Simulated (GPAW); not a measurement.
# STM contrast on IrCl3 monolayer

Wanted: filled- and empty-state images of IrCl3 monolayer, with its work function.

Main program and level: GPAW 26.7.0; GPAW, PAW setups; layer in a repeated cell with vacuum, relaxation of atoms and in-plane cell, in the first sound run; inputs show where later runs differ.

**1. The starting structure**

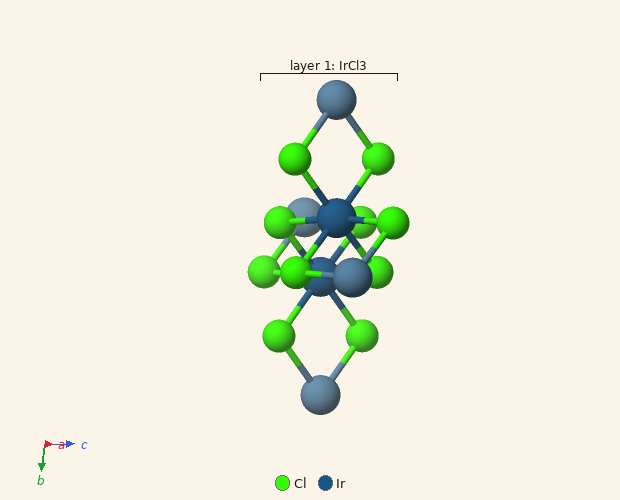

Start, viewed from the side, with the c axis across the page; chlorine green, iridium blue. Some periodic images of atoms are drawn too.

The cell holds 8 atoms: 6 Cl and 2 Ir. Its edges and angles: a = 6.028 Å, b = 6.028 Å, c = 16.749 Å, α = 90.0°, β = 90.0°, γ = 120.0°. Vacuum lies along c.

**2. Relaxation**

Forces are removed first; all later runs use this geometry.

Input file run.py:

```python
import json
import numpy as np
from ase import Atoms
from ase.filters import FrechetCellFilter
from ase.optimize import BFGS
from gpaw import GPAW, PW

slab = Atoms(
    ['Cl', 'Cl', 'Cl', 'Ir', 'Ir', 'Cl', 'Cl', 'Cl'],
    positions=[
        [3.85808, 0.00000, 7.00000],
        [-1.92904, 3.34120, 7.00000],
        [1.08508, 1.87942, 7.00000],
        [-0.00000, 3.48041, 8.37444],
        [3.01413, 1.74021, 8.37444],
        [2.17017, 0.00000, 9.74888],
        [-1.08508, 1.87942, 9.74888],
        [1.92904, 3.34120, 9.74888]],
    cell=[[6.02825, 0.0, 0.0], [-3.01412, 5.22062, 0.0], [0.0, 0.0, 16.7489]],
    pbc=[True, True, True])

slab.calc = GPAW(mode=PW(600), xc='PBE', kpts={'size': (6, 6, 1), 'gamma': True},
                 occupations={'name': 'fermi-dirac', 'width': 0.05}, nbands='160%',
                 convergence={'density': 1e-05}, maxiter=200,
                 symmetry={'tolerance': 1e-3}, txt='slab.txt')
result = {}
# The in-plane cell is free; stress needs a cell that repeats along all three vectors
path = []
opt = BFGS(FrechetCellFilter(slab, mask=[1, 1, 0, 0, 0, 1]), maxstep=0.2)
opt.attach(lambda: path.append((slab.get_potential_energy(), slab.positions.tolist(), slab.get_forces().tolist())))
result['relaxed'] = bool(opt.run(fmax=0.02, steps=45))
result['path'] = path
result['cell'] = slab.cell.tolist()
print('in-plane lattice', slab.cell.cellpar().round(4)[[0, 1, 5]])
energy = slab.get_potential_energy()
fermi = slab.calc.get_fermi_level()
v = slab.calc.get_electrostatic_potential().mean((0, 1)) - fermi
n = slab.calc.get_pseudo_density().mean((0, 1))
L = slab.cell[2, 2]
z = np.arange(len(v)) * L / len(v)
low, high = slab.positions[:, 2].min(), slab.positions[:, 2].max()
below, above = np.interp([low - 4.8, high + 4.8], z, v)
slopes = [np.interp(x, z, np.gradient(v, z)) for x in (low - 4.8, high + 4.8)]
eps = np.array([[slab.calc.get_eigenvalues(k, s) for k in range(len(slab.calc.get_ibz_k_points()))]
                for s in range(slab.calc.get_number_of_spins())]) - fermi
top, bottom = eps[eps < 0].max(), eps[eps > 0].min()
dipole = slab.get_dipole_moment()[2]
print(f'energy {energy:.4f} eV, Fermi level {fermi:.4f} eV, dipole {dipole:.5f} e A')
print(f'potential 4.8 A off the faces, from the Fermi level: lower {below:.4f} eV, upper {above:.4f} eV')
print(f'slope of the potential there: lower {slopes[0]:.5f}, upper {slopes[1]:.5f} eV/A')
print(f'nearest levels on the mesh: {top:.4f} and {bottom:.4f} eV')
print('magnetic moment', round(slab.get_magnetic_moment(), 3))
result.update(energy=energy, fermi=fermi, dipole=dipole, below=below, above=above, slopes=slopes, edges=[top, bottom],
              z=z.tolist(), v=v.tolist(), n=n.tolist(), positions=slab.positions.tolist(),
              forces=slab.get_forces(apply_constraint=False).tolist(), moments=slab.get_magnetic_moments().tolist())
json.dump(result, open('result.json', 'w'))
```

On the command line:

```sh
OMP_NUM_THREADS=1 OPENBLAS_NUM_THREADS=1 python run.py
```

Log:

```text
Step          Energy          fmax
BFGS:    0      -33.545498        0.345325
BFGS:    1      -33.555746        0.315106
BFGS:    2      -33.617229        0.320321
BFGS:    3      -33.624007        0.292465
BFGS:    4      -33.647419        0.086325
BFGS:    5      -33.647864        0.082721
BFGS:    6      -33.653236        0.040597
BFGS:    7      -33.655651        0.024529
BFGS:    8      -33.656375        0.006258
in-plane lattice [  6.1254   6.1254 119.9999]
energy -33.6564 eV, Fermi level -1.9076 eV, dipole -0.00051 e A
potential 4.8 A off the faces, from the Fermi level: lower 5.1722 eV, upper 5.1731 eV
slope of the potential there: lower -0.00024, upper -0.00015 eV/A
nearest levels on the mesh: -0.9798 and 1.0056 eV
magnetic moment 0.0
```

It took 23 min on 1 thread of Arm Neoverse V1, shared host; peak memory 0.79 GiB.

This run has no spin polarisation, although Ir can carry a moment.

Numbers from this step:

- dipole along the normal: -5.08e-4 e·Å
- levels nearest the Fermi level on the mesh: -0.9798, 1.006 eV from the Fermi level

Table of electrostatic potential energy of an electron (without an applied field's), less the Fermi level, planar mean by z:

```tsv
z (Å)	electrostatic potential energy of an electron (without an applied field's), less the Fermi level, planar mean (eV)
0	5.17
1	5.17
2	5.17
3	5.17
4	5.17
5	5.13
6	4.07
7	-14.0
8	-7.02
9	-5.06
10	-7.03
11	4.71
12	5.16
13	5.17
14	5.17
15	5.17
16	5.17
```

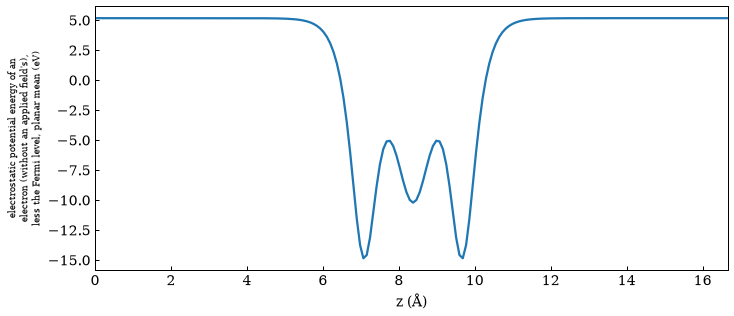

Electrostatic potential energy of an electron (without an applied field's), less the Fermi level, planar mean, plotted against z.

Pseudo valence density, planar mean against z:

```tsv
z (Å)	pseudo valence density, planar mean (e/Å³)
4	9.1e-5
5	0.00240
6	0.0725
7	0.426
8	0.624
9	0.497
10	0.414
11	0.0298
12	0.00104
13	4.2e-5
```

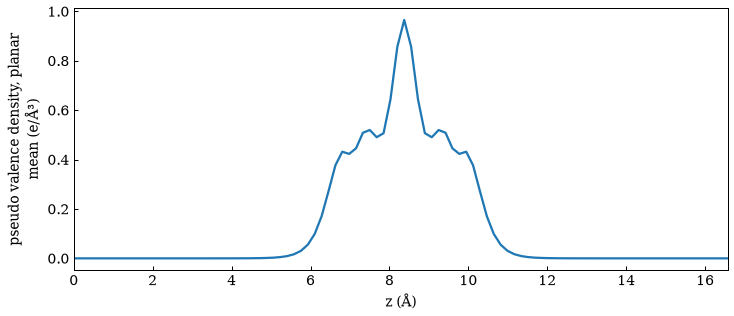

Pseudo valence density, planar mean, plotted against z.

The relaxation lowered the energy of the cell by 0.111 eV (energies extrapolated to zero smearing; the optimiser's log prints free energies). The largest force left on a free atom is 0.0063 eV/Å.

**3. The slab's potential**

With the geometry fixed, the planar mean of the potential gives the vacuum level on each side.

This step: GPAW, PAW setups; slab in vacuum (GPAW 26.7.0).

The cell differs from the one that the last finished run ended in (c 16.749 → 16.591 Å).

Input file run.py:

```python
import json
import numpy as np
from ase import Atoms
from ase.dft.stm import STM
from gpaw import GPAW, PW

slab = Atoms(
    ['Cl', 'Cl', 'Cl', 'Ir', 'Ir', 'Cl', 'Cl', 'Cl'],
    positions=[
        [3.95632, -0.00000, 7.00000],
        [-1.97816, 3.42628, 7.00000],
        [1.08452, 1.87845, 7.00000],
        [-0.00000, 3.53648, 8.29532],
        [3.06269, 1.76825, 8.29532],
        [2.16906, -0.00000, 9.59064],
        [-1.08452, 1.87845, 9.59064],
        [1.97816, 3.42628, 9.59064]],
    cell=[[6.12537, -0.0, 0.0], [-3.06268, 5.30473, 0.0], [0.0, 0.0, 16.5906]],
    pbc=[True, True, False])

slab.calc = GPAW(mode=PW(400), xc='PBE', kpts={'size': (6, 6, 1), 'gamma': True},
                 occupations={'name': 'fermi-dirac', 'width': 0.05}, nbands='160%',
                 convergence={'density': 1e-05}, maxiter=200,
                 poissonsolver={'dipolelayer': 'xy'},
                 symmetry={'tolerance': 1e-3}, txt='slab.txt')
result = {}
energy = slab.get_potential_energy()
fermi = slab.calc.get_fermi_level()
v = slab.calc.get_electrostatic_potential().mean((0, 1)) - fermi
n = slab.calc.get_pseudo_density().mean((0, 1))
L = slab.cell[2, 2]
z = np.arange(len(v)) * L / len(v)
low, high = slab.positions[:, 2].min(), slab.positions[:, 2].max()
below, above = np.interp([low - 4.8, high + 4.8], z, v)
slopes = [np.interp(x, z, np.gradient(v, z)) for x in (low - 4.8, high + 4.8)]
eps = np.array([[slab.calc.get_eigenvalues(k, s) for k in range(len(slab.calc.get_ibz_k_points()))]
                for s in range(slab.calc.get_number_of_spins())]) - fermi
top, bottom = eps[eps < 0].max(), eps[eps > 0].min()
dipole = slab.get_dipole_moment()[2]
print(f'energy {energy:.4f} eV, Fermi level {fermi:.4f} eV, dipole {dipole:.5f} e A')
print(f'potential 4.8 A off the faces, from the Fermi level: lower {below:.4f} eV, upper {above:.4f} eV')
print(f'slope of the potential there: lower {slopes[0]:.5f}, upper {slopes[1]:.5f} eV/A')
print(f'nearest levels on the mesh: {top:.4f} and {bottom:.4f} eV')
print('magnetic moment', round(slab.get_magnetic_moment(), 3))
result.update(energy=energy, fermi=fermi, dipole=dipole, below=below, above=above, slopes=slopes, edges=[top, bottom],
              z=z.tolist(), v=v.tolist(), n=n.tolist(), positions=slab.positions.tolist(),
              forces=slab.get_forces(apply_constraint=False).tolist(), moments=slab.get_magnetic_moments().tolist())

# Images need the states of the whole zone, up to time reversal
slab.calc = slab.calc.fixed_density(symmetry={'point_group': False}, txt='states.txt', nbands='250%',
                                    convergence={'bands': 'CBM+1.8'})
stm = STM(slab)
result['stm'] = []
for bias in [-2.0, -1.0, 1.5]:
    height = high + 3.0
    current = stm.get_averaged_current(bias, height)
    x, y, h = stm.scan(bias, current)
    i, f = divmod(height / L * stm.ldos.shape[2], 1)
    I = abs((1 - f) * stm.ldos[:, :, int(i)] + f * stm.ldos[:, :, int(i) + 1])
    print(f'bias {bias} V: mean current at 3.0 A {current:.4e}, corrugation {np.ptp(h):.4f} A')
    result['stm'].append(dict(bias=bias, current=current, h=(h - high).tolist(), I=I.tolist()))
json.dump(result, open('result.json', 'w'))
```

Log:

```text
energy -33.3938 eV, Fermi level -1.8789 eV, dipole 0.00127 e A
potential 4.8 A off the faces, from the Fermi level: lower 5.1789 eV, upper 5.1723 eV
slope of the potential there: lower -0.00006, upper 0.00007 eV/A
nearest levels on the mesh: -0.9785 and 1.0077 eV
magnetic moment 0.0
bias -2.0 V: mean current at 3.0 A 2.1220e-05, corrugation 0.5630 A
bias -1.0 V: mean current at 3.0 A 3.9920e-07, corrugation 0.4796 A
bias 1.5 V: mean current at 3.0 A 4.9058e-05, corrugation 0.3321 A
```

Run time: 7.7 min. Hardware: 1 thread; peak memory 0.79 GiB.

Numbers from this step:

- dipole along the normal: 0.001265 e·Å
- levels nearest the Fermi level on the mesh: -0.9785, 1.008 eV from the Fermi level
- upper work function: 5.172 eV
- lower work function: 5.179 eV
- corrugation -2: 0.5630 Å
- corrugation -1: 0.4796 Å
- corrugation 1.5: 0.3321 Å
- upper ionisation energy: 6.151 eV

Table of electrostatic potential energy of an electron (without an applied field's), less the Fermi level, planar mean by z:

```tsv
z (Å)	electrostatic potential energy of an electron (without an applied field's), less the Fermi level, planar mean (eV)
0	5.18
1	5.18
2	5.18
3	5.18
4	5.18
5	5.13
6	3.74
7	-14.6
8	-7.98
9	-5.20
10	-4.70
11	4.81
12	5.16
13	5.17
14	5.17
15	5.17
16	5.17
```

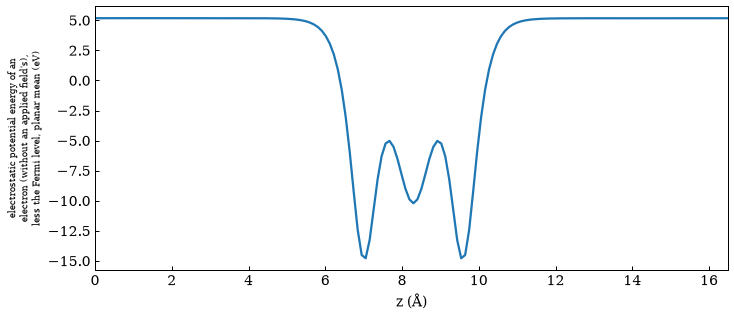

Electrostatic potential energy of an electron (without an applied field's), less the Fermi level, planar mean, plotted against z.

Table of pseudo valence density, planar mean by z:

```tsv
z (Å)	pseudo valence density, planar mean (e/Å³)
2	0
4	1.2e-4
6	0.0917
8	0.716
10	0.389
12	8.0e-4
14	1.8e-6
```

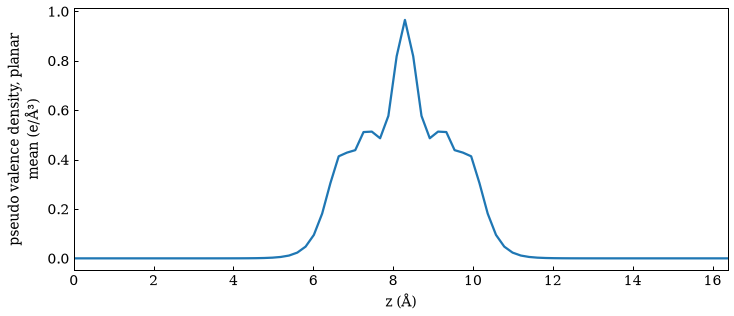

Pseudo valence density, planar mean against z.

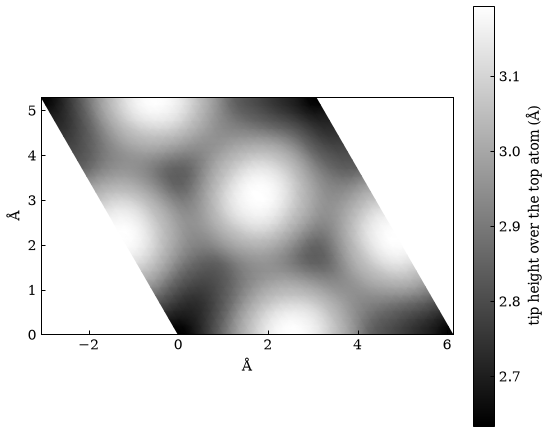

Tip height over the top atom over a1 and a2. Sample bias -2 V, constant current at the mean current 3.0 Å over the top atom. The cell is repeated, with its origin at the lower left corner.

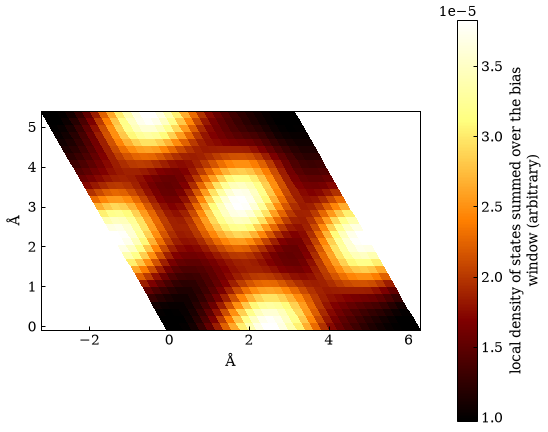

Local density of states summed over the bias window over a1 and a2. Sample bias -2 V, constant height 3.0 Å over the top atom. The cell is repeated, with its origin at the lower left corner.

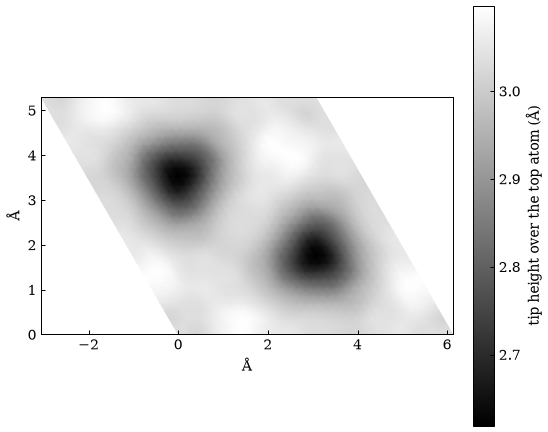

Tip height over the top atom over a1 and a2. Sample bias -1 V, constant current at the mean current 3.0 Å over the top atom. The cell is repeated, with its origin at the lower left corner.

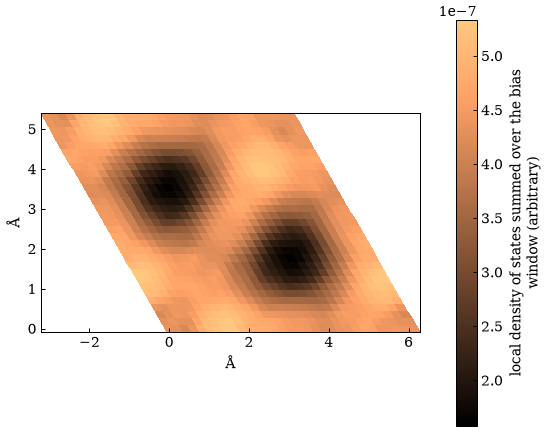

Local density of states summed over the bias window over a1 and a2. Sample bias -1 V, constant height 3.0 Å over the top atom. The cell is repeated, with its origin at the lower left corner.

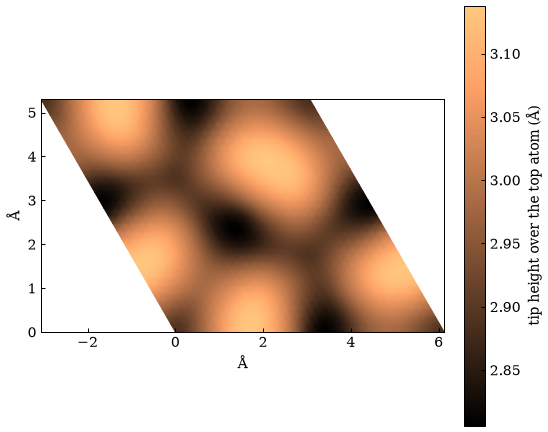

Tip height over the top atom over a1 and a2. Sample bias 1.5 V, constant current at the mean current 3.0 Å over the top atom. The cell is repeated, with its origin at the lower left corner.

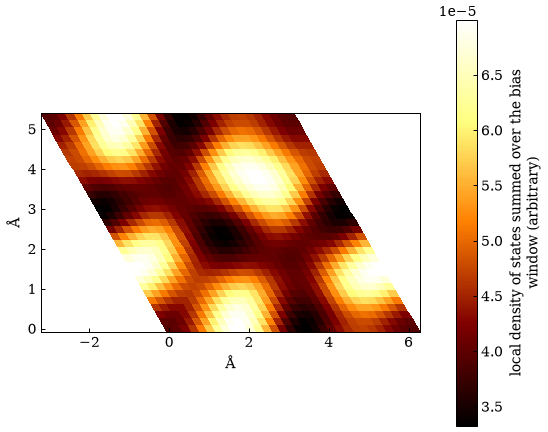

Local density of states summed over the bias window over a1 and a2. Sample bias 1.5 V, constant height 3.0 Å over the top atom. The cell is repeated, with its origin at the lower left corner.

The layer is gapped, so the Fermi level lies somewhere inside the gap, set by smearing and numerics, and these work functions are no property of the material; the band edges below the vacuum level are. The potential is flat to 6.6e-5 eV/Å where it is read, so the vacuum is wide enough.

**4. Results**

* work function, upper and lower face (Fermi level placed in the gap by the smearing): 5.172 and 5.179 eV
* ionisation energy from the upper face (highest filled level on the mesh): 6.15 eV
* electron affinity from the upper face (lowest empty Kohn-Sham level on the mesh): 4.16 eV
* dipole along the normal: 0.00127 e Å
* corrugation at -2 V: 0.563 Å
* corrugation at -1 V: 0.480 Å
* corrugation at 1.5 V: 0.332 Å

What this shows: The corrugation at constant current is largest at -2 V, where the tip height varies by 0.56 Å over the cell. Negative sample bias images filled states, positive bias empty ones. The levels nearest the Fermi level on the mesh lie 1.99 eV apart, so the slab is gapped there: the smearing puts the Fermi level inside the gap, and from either face the ionisation energy is the work function plus 0.98 eV. Both are Kohn-Sham levels on the mesh, and semilocal gaps are too small, so the affinity tends to come out too large and the ionisation energy too small. The images are of Tersoff-Hamann type: an s-wave tip, no tip-sample forces, heights closer than in a microscope. With elements this heavy, spin-orbit coupling can move band edges by tenths of an eV. Biases count from a Fermi level whose place in the gap is arbitrary, so only their reach past the band edges has a meaning. The small printed dipole stands for a step of -7.0 meV from the lower to the upper face, and the probes find -6.6 meV; values this small are near the numerical noise of both. The layer's cell and atoms come from the relaxation; spin-orbit coupling and temperature are left out.

[Logs are printed without paths, hosts, clocks, repeated set-up lines and the standing remarks that a program may print on its own settings, such as how far it seeks lower states.]

[Hosts, paths, dates, database ids (printed as entryN), source tags and the programs' standing remarks are cut or masked in the printed files.]
